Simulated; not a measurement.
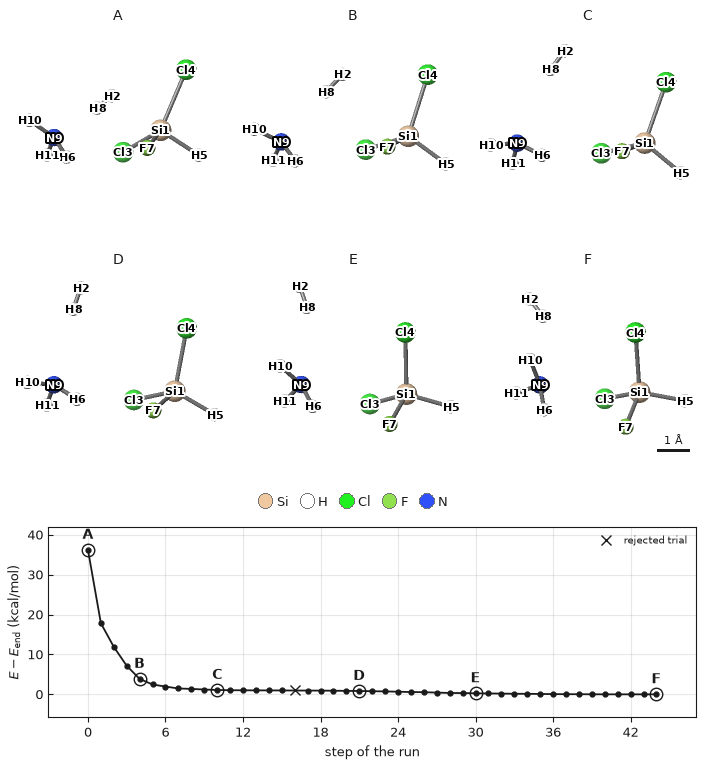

Frames of a relaxation of SiNH₆Cl₂F (started from a transition state, displaced along its imaginary mode), marked on the history of the run. A ball-and-stick model, seen at a tilt.

Theory: RKS PBE0-D4/def2-TZVP.

Input file:
```yaml
crystal:
  periodic: [false, false, false]
  atoms:
    - {symbol: Si, position_ang: [-1.533720, -0.432742, -0.229355]}
    - {symbol: H, position_ang: [-0.031222, -0.467635, 0.965072]}
    - {symbol: Cl, position_ang: [-0.311351, -1.516876, -1.440111]}
    - {symbol: Cl, position_ang: [-2.360837, -1.270058, 1.464363]}
    - {symbol: H, position_ang: [-2.714060, -0.369763, -1.070002]}
    - {symbol: H, position_ang: [1.365984, 1.547383, -0.224346]}
    - {symbol: F, position_ang: [-1.153563, 1.160400, -0.119615]}
    - {symbol: H, position_ang: [0.419866, -0.141735, 0.689273]}
    - {symbol: N, position_ang: [1.771048, 0.629930, 0.044643]}
    - {symbol: H, position_ang: [2.524711, 0.732376, 0.689519]}
    - {symbol: H, position_ang: [2.023343, 0.128821, -0.769341]}
basis:
  gaussian: {orbitals: def2-TZVP}
hamiltonian: {xc: pbe0, dispersion: d4}
relax: {f_tol: 0.005, max_steps: 200}
```

Launched with:
```bash
dft run in.yaml --threads 8 --pin off --events-out ev --progress --plain --max-ram 19148MiB
```

**What happens along the run?**

The largest move after the best rigid fit is that of H2, 2.45 Å. By element the largest moves are H 2.45 Å, Cl 1.36 Å, F 1.14 Å, Si 0.66 Å, N 0.57 Å. Some distances before and after: Si1–H2 1.920 → 4.651 Å, Si1–H8 2.178 → 3.931 Å, H2–H8 0.621 → 0.747 Å, Si1–F7 1.642 → 1.583 Å. Among the angles between lasting bonds that change: Cl3–Si1–Cl4 120.9° → 112.4°, Cl3–Si1–H5 99.6° → 108.1°, H5–Si1–F7 100.7° → 107.0°. After 43 accepted moves (44 points after the start) the energy has fallen by 36.2 kcal/mol. Largest force component: 6.1 eV/Å at the start, 0.0025 eV/Å at the end. The line search rejected the trial step at point 16 of the run, counted from 0. From step 0 to 4: H2 moves most (0.68 Å), energy −32.3 kcal/mol. From step 4 to 10: H2 moves most (0.84 Å), energy −2.78 kcal/mol. From step 10 to 21: Cl and F atoms move most (0.58 Å), energy −0.25 kcal/mol. From step 21 to 30: H10 moves most (0.74 Å), energy −0.58 kcal/mol. From step 30 to 44: H10 moves most (0.54 Å), energy −0.26 kcal/mol.

Cost: the PBE0-D4/def2-TZVP run behind this (11 atoms in its input) took 2.5 min of wall time on 8 threads of Arm Neoverse N1. The host was shared, and the program was a development build.
